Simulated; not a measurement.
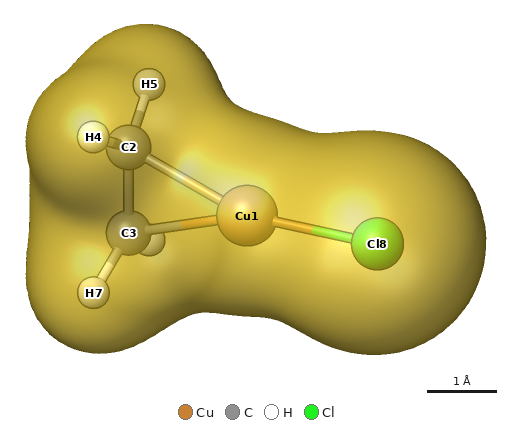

Figure 1: C2H4ClCu (Cu(C2H4)Cl). Isosurface of the total electron density at 0.05 e/Å³ (yellow), seen at a tilt.

Geometry: PBE-D4/def2-SVP.

Level of theory: RKS PBE0-D4/def2-TZVP.

```yaml
atoms:
  - { symbol: Cu, position_ang: [-0.0058, 0.0054, -1.2274] }
  - { symbol: C, position_ang: [-0.3920, 0.5691, 0.6836] }
  - { symbol: C, position_ang: [0.3979, -0.5743, 0.6749] }
  - { symbol: H, position_ang: [0.0544, 1.5712, 0.8050] }
  - { symbol: H, position_ang: [-1.4869, 0.5063, 0.8077] }
  - { symbol: H, position_ang: [-0.0473, -1.5775, 0.7918] }
  - { symbol: H, position_ang: [1.4940, -0.5126, 0.7892] }
  - { symbol: Cl, position_ang: [-0.0142, 0.0124, -3.3248] }
```

**What does this surface tell about the bonding?**

At this value the surface is in one piece. It bridges the sampled C–C (1.39 Å), C–Cu (2.03 Å), Cu–Cl (2.10 Å) and C–H (1.10 Å) contacts, where the density stays above the isovalue. On the grid the lowest density along these lines, outside the cores, is 2.1 e/Å³ (C–C, 1.39 Å), 0.59 e/Å³ (C–Cu, 2.03 Å), 0.69 e/Å³ (Cu–Cl, 2.10 Å) and 1.8 e/Å³ (C–H, 1.10 Å).

The PBE0-D4/def2-TZVP single point behind this (8 atoms in its input) took 2.4 s of wall time on 4 threads of Arm Neoverse V2. Command: `dft run in.yaml --threads 4 --pin off --events-out ev --progress --plain --max-ram 3916MiB`. The host was shared with other jobs. The program was a development build.
